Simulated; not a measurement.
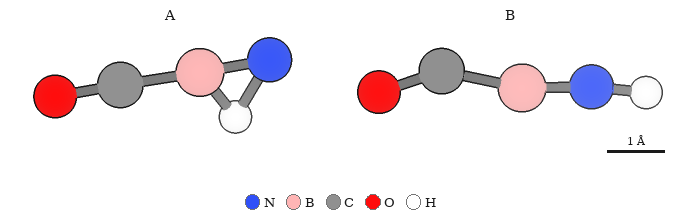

Two geometries of CHBNO (multiplicity 2), drawn at one scale. One is the start of a relaxation, the other its converged end. A ball-and-stick model, seen at a tilt.

Method: UKS B3LYP-D4/def2-SVP. (collinear spin; force threshold 0.02 eV/Å; at most 50 steps)

Q: Which geometry has the lower energy?

A: Structure B is the relaxed one. The run was meant to prepare an end point of a later path (hydrogen shift) calculation, from a guessed geometry; whether the relaxed structure still is that end point isn't judged here. The H atom moves most after the best rigid fit: 1.33 Å. By element the largest moves are H 1.33 Å, N 0.63 Å, C 0.46 Å, B 0.44 Å, O 0.31 Å. Among the contacts that change: B–H 1.170 → 2.243 Å, H–N 1.298 → 0.999 Å, B–C 1.436 → 1.514 Å, B–N 1.261 → 1.249 Å. Bonds break: B–H (1.17 → 2.24 Å). Bond angles that change, for instance: B–N–H 54.4° → 172.2°, B–C–O 178.9° → 145.2°, N–B–C 178.4° → 165.8°. Over 21 accepted moves (22 points after the start) the energy falls by 241.2 kJ/mol. Largest force component: 4 eV/Å at the start, 0.0021 eV/Å at the end. The line search rejected the trial step at point 15 of the run, counted from 0.

The B3LYP-D4/def2-SVP relaxation behind this (5 atoms in its input) took 2 min of wall time on one thread of Arm Neoverse N1, with a peak memory of 0.16 GiB. Command: `dft run input.yaml --threads 1 --pin off --max-ram 2048MiB --backend cpu --events-out ev --progress --plain --runs-dir out`. The host was shared with other jobs. The program was a development build.
